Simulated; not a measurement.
# Calculations on BSiAsH5OF

Part 1: Relaxation

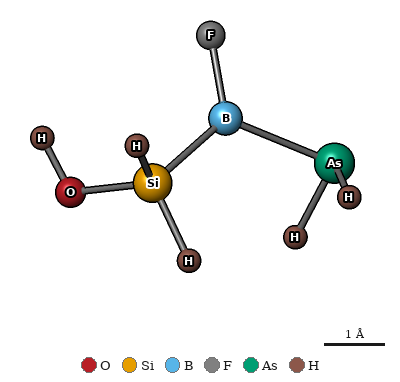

Starting structure of BSiAsH₅OF. A ball-and-stick model, seen at a tilt.

The run was meant to prepare an end point of a later path (torsion) calculation, from a guessed geometry; whether the relaxed structure still is that end point isn't judged here.

Computed with an electronic-structure code, RKS BLYP/def2-SVP.

Input file:
```yaml
crystal:
  periodic: [false, false, false]
  atoms:
    - { symbol: O, position_ang: [-2.0795, 0.69, -0.4919] }
    - { symbol: Si, position_ang: [-0.9854, -0.3031, 0.2439] }
    - { symbol: B, position_ang: [0.698, 0.6067, 0.3522] }
    - { symbol: F, position_ang: [0.9158, 1.85, 1.104] }
    - { symbol: As, position_ang: [2.3732, -0.1852, -0.5764] }
    - { symbol: H, position_ang: [-2.2913, 1.4666, 0.1596] }
    - { symbol: H, position_ang: [-1.4175, -0.654, 1.5984] }
    - { symbol: H, position_ang: [-0.7913, -1.5055, -0.5648] }
    - { symbol: H, position_ang: [1.5836, -0.4085, -1.8424] }
    - { symbol: H, position_ang: [2.0774, -1.6083, 0.0203] }
basis:
  gaussian: { orbitals: def2-SVP }
hamiltonian:
  xc: blyp
relax:
  f_tol: 0.015
  max_steps: 40
output:
  orbitals: {}
```

Run as
```bash
dft run input.yaml --threads 2 --pin off --max-ram 3072MiB --backend cpu --events-out ev --progress --plain --runs-dir out
```

### Where does the relaxation end?

After 24 accepted moves (25 points after the start) the energy has fallen by 0.853 eV. The largest force component goes from 3.3 to 0.013 eV/Å. The line search rejected the trial step at point 16 of the run, counted from 0. The atom that moves furthest after the best rigid fit is H9 (1.66 Å). By element the largest moves are H 1.66 Å, F 1.42 Å, As 0.76 Å, O 0.74 Å, B 0.41 Å, Si 0.22 Å. Near-neighbour distances that change, for instance: Si2–B3 1.917 → 2.053 Å, B3–F4 1.469 → 1.344 Å, O1–H6 1.036 → 0.975 Å, Si2–H7 1.464 → 1.512 Å. Bond angles that change, for instance: Si2–O1–H6 107.8° → 115.1°, Si2–B3–F4 124.1° → 119.1°, B3–As5–H9 90.5° → 94.5°. Among other motions, groups turn about B3–As5 by about 85°, Si2–B3 by about 60°, O1–Si2 by about 30°.

Step by step:

```csv
step,"E − E(0), eV","largest force component, eV/Å",note
0,0.0000,3.3405,
1,-0.4757,2.6206,
2,-0.5957,1.1792,
3,-0.6566,0.3373,
4,-0.6697,0.1858,
5,-0.6807,0.1694,
6,-0.6911,0.6413,
7,-0.7046,0.4133,
8,-0.7265,0.2702,
9,-0.7330,0.4498,
10,-0.7457,0.8720,
11,-0.7943,0.4201,
12,-0.8178,0.3154,
13,-0.8305,0.3882,
14,-0.8381,0.3489,
15,-0.8495,0.1345,
16,-0.8484,0.1531,rejected
17,-0.8516,0.0475,
18,-0.8520,0.0332,
19,-0.8521,0.0380,
20,-0.8522,0.0283,
21,-0.8523,0.0208,
22,-0.8524,0.0263,
23,-0.8525,0.0187,
24,-0.8525,0.0223,
25,-0.8525,0.0126,
```

Final geometry:

```xyz
10

O    -2.4830    0.7541    0.1208
Si   -1.1955   -0.3327    0.3024
B     0.6289    0.5410   -0.0504
F     0.6839    1.8609   -0.2995
As    2.4432   -0.4537    0.1333
H    -2.3338    1.6397    0.4998
H    -1.1636   -0.9714    1.6726
H    -1.4477   -1.4307   -0.6868
H     3.0190    0.1001   -1.1843
H     1.9315   -1.7587   -0.5049
```

The end point in the same view:

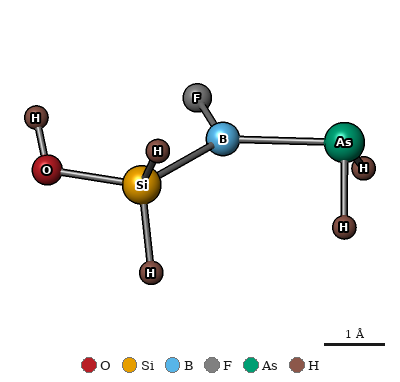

Part 2: Relaxation

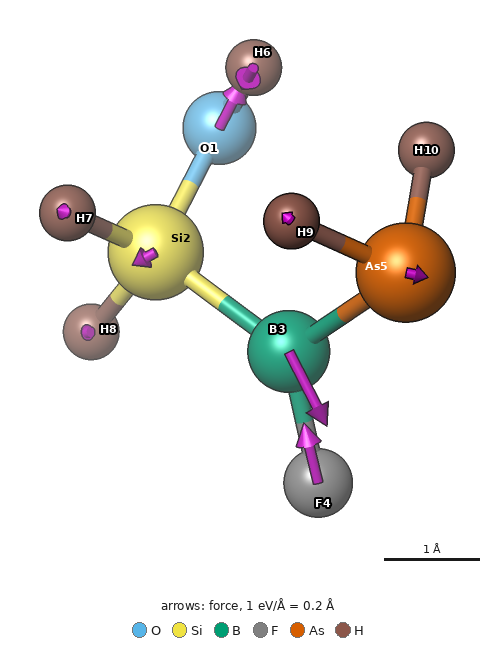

Starting geometry of BSiAsH₅OF with the computed forces as purple arrows. A ball-and-stick model, seen from a free direction.

The run was meant to prepare an end point of a later path (torsion) calculation, from a guessed geometry; whether the relaxed structure still is that end point isn't judged here.

Theory: RKS BLYP/def2-SVP. Settings: no spin polarisation; force threshold 0.015 eV/Å; at most 40 steps.

**Is this structure relaxed? If not, where do the atoms go?**

It isn't relaxed: the largest force vector, on B3, is 4.49 eV/Å. The final displacements have little in common with the starting forces (cosine between the two patterns 0.08). The energy falls by 18.6 kcal/mol in 28 accepted moves (30 points after the start). Largest force component: 4.3 eV/Å at the start, 0.01 eV/Å at the end. The line search rejected the trial steps at points 21, 27 of the run, counted from 0. H9 moves most after the best rigid fit: 1.70 Å. Largest moves by element: H 1.70 Å, F 1.59 Å, As 0.75 Å, B 0.44 Å, O 0.27 Å, Si 0.26 Å. Near-neighbour distances that change, for instance: Si2–B3 1.917 → 2.055 Å, B3–F4 1.469 → 1.342 Å, O1–H6 1.036 → 0.974 Å, Si2–H7 1.464 → 1.511 Å. Among the angles between lasting bonds that change: Si2–O1–H6 107.8° → 115.5°, O1–Si2–H8 109.6° → 104.7°, B3–As5–H9 90.5° → 95.4°. Among other motions, groups turn about B3–As5 by about 90°, Si2–B3 by about 75°. The run took 90 s on 2 threads of Arm Neoverse V1, with other jobs on the host, peak memory 0.18 GiB.

Part 3: Path

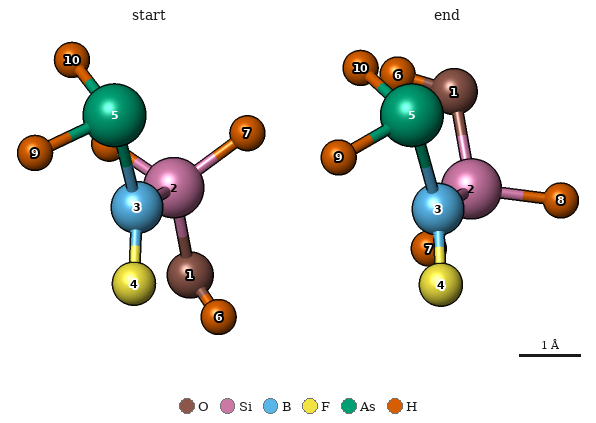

The two relaxed end points of a path for BSiAsH5OF. Style: ball-and-stick. Shown from a free direction.

Method: RKS BLYP/def2-SVP.

Set-up: 5 movable images; climbing image; force threshold 0.03 eV/Å; iteration limit 60.

Start:
```xyz
10

O    -2.4728    0.7782    0.1667
Si   -1.1926   -0.3206    0.3259
B     0.6331    0.5350   -0.0632
F     0.6959    1.8538   -0.3159
As    2.4408   -0.4769    0.0878
H    -2.3080    1.6630    0.5412
H    -1.1407   -0.9572    1.6964
H    -1.4741   -1.4178   -0.6564
H     2.9968    0.0691   -1.2416
H     1.9046   -1.7779   -0.5381
```

End:
```xyz
10

O    -1.9125    0.2818   -0.7209
Si   -1.1957   -0.3401    0.6841
B     0.8483   -0.4592    0.5059
F     1.5873   -0.8203    1.5661
As    1.8157   -0.2411   -1.3184
H    -1.6661    1.1969   -0.9479
H    -1.5582    0.4643    1.9110
H    -1.7857   -1.7118    0.8388
H     2.9791    0.6061   -0.7656
H     0.9709    0.9721   -1.7503
```

Question: Predict the minimum-energy path and its barrier.

Answer: The highest point, image 3, lies 1.37 kcal/mol above the start and 1.20 kcal/mol above the end; the end is at +0.17 kcal/mol relative to the start. The motion is a rotation about the Si2–B3 bond by about 170°. No bond forms or breaks between the ends. Bond angles that change up to the highest image, for instance: O1–Si2–B3 112.6° → 108.5°, B3–Si2–H7 108.5° → 111.7°. The band is converged. At the top, the vibrational analysis gives one imaginary mode (34i cm⁻¹), as a transition state must have.

Energies of the converged images:

| image | path (Å) | E (kcal/mol) |
| --- | --- | --- |
| 0 | 0.00 | 0.00 |
| 1 | 1.16 | 0.30 |
| 2 | 2.32 | 1.00 |
| 3 | 3.49 | 1.37 |
| 4 | 4.55 | 1.06 |
| 5 | 5.61 | 0.42 |
| 6 | 6.67 | 0.17 |

The geometry at the top of the path:

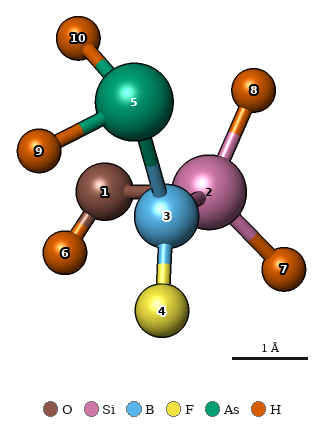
